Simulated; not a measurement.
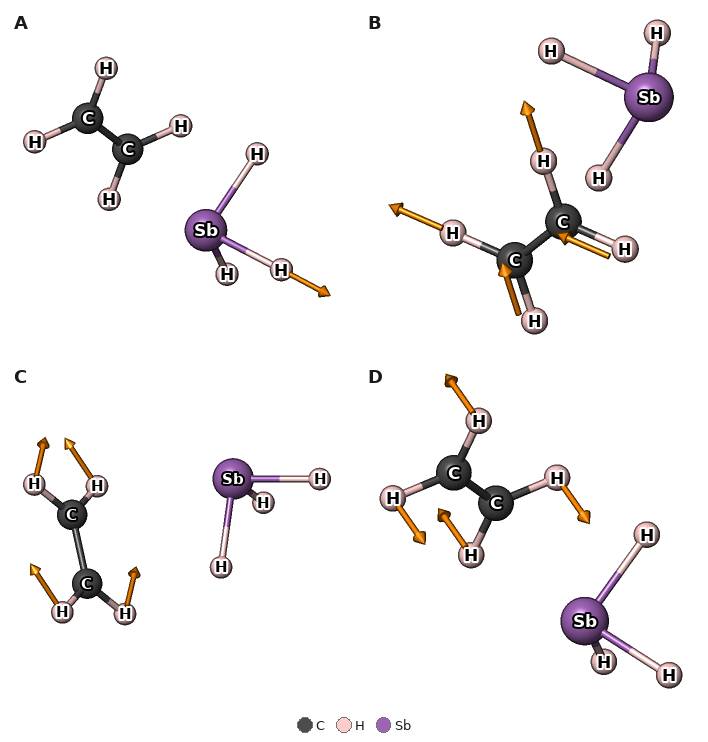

4 normal modes of one molecule or complex, as arrows. Harmonic vibrations computed with RKS PBE0-D4/def2-TZVP, core potentials on Sb at a stationary point of the same level.

Match the panels to the wavenumbers 1067 cm⁻¹, 1466 cm⁻¹, 1951 cm⁻¹, 3252 cm⁻¹.

A: 1951 cm⁻¹, Sb–H stretching
B: 3252 cm⁻¹, out-of-phase stretching of 4 C–H bonds
C: 1466 cm⁻¹, H–C–H bending
D: 1067 cm⁻¹

Cost: the PBE0-D4/def2-TZVP vibrational analysis behind this (10 atoms in its input) needed 3.6 min (wall time) on 4 threads of AMD EPYC 7R43. The host was shared, so the time is rough. The program was a development build.
